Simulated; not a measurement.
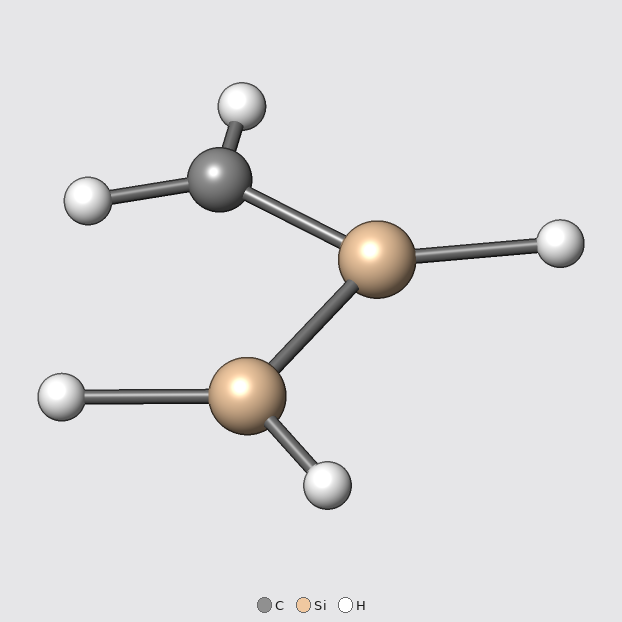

The picture shows the input geometry.

Input:

```yaml
crystal:
  periodic: [false, false, false]
  atoms:
    - {symbol: C, position_ang: [-0.837270, 0.481974, -0.626151]}
    - {symbol: Si, position_ang: [0.386394, 0.840059, 0.342831]}
    - {symbol: Si, position_ang: [0.585117, -0.924778, 0.407757]}
    - {symbol: H, position_ang: [-1.334817, -0.454512, -1.063167]}
    - {symbol: H, position_ang: [-1.169611, 1.145905, -0.848152]}
    - {symbol: H, position_ang: [1.159306, 2.044587, 1.007053]}
    - {symbol: H, position_ang: [1.498803, -1.098259, 1.112340]}
    - {symbol: H, position_ang: [-0.287922, -2.034976, -0.332511]}
basis:
  gaussian: {orbitals: def2-SVP}
total_charge: 1
hamiltonian: {xc: pbe, dispersion: d4}
relax: {f_tol: 0.03, max_steps: 250}
```

It was started with:

```sh
dft run in.yaml --threads 2 --pin off --events-out ev --progress --plain --max-ram 4352MiB
```

Output (its end):

```
mean field -16848.05684211 eV, -619.1546689246 hartree, gradient 1.0e-5 eV, S^2 0.000000; 1 other end points of the search recorded, 0 dependent functions left out
the calculation of the forces begins
reference -16848.05687577 eV, -619.1546701613 hartree; 19, 19 occupied and 56, 56 virtual orbitals, 840 factors
Total energy: -16848.20895498 eV, -619.1602589693 hartree
Atom 0 at    -1.103439     0.848993    -0.811114 Å, force    -0.006896    -0.005611    -0.002794 eV/Å
Atom 1 at     0.302594     0.851591     0.247268 Å, force     0.001015    -0.016213     0.003290 eV/Å
Atom 2 at     0.894396    -1.294277     0.620263 Å, force     0.007245    -0.013536     0.004031 eV/Å
Atom 3 at    -1.522038    -0.093145    -1.206865 Å, force    -0.007399     0.002747    -0.005248 eV/Å
Atom 4 at    -1.633266     1.765690    -1.127712 Å, force     0.000575     0.015220    -0.006780 eV/Å
Atom 5 at     0.968934     2.038324     0.849349 Å, force     0.004200    -0.008536     0.007381 eV/Å
Atom 6 at     1.988078    -1.770843     1.520948 Å, force     0.003534     0.021445    -0.003259 eV/Å
Atom 7 at     0.104741    -2.346331    -0.092137 Å, force    -0.002273     0.004485     0.003378 eV/Å
Dipole moment:     0.095790    -0.222027     0.063550 e Å
```

Time and hardware: the run behind this (8 atoms in its input) took 13 s on 2 threads of Arm Neoverse V1. The host was shared with other jobs. The program was a development build.
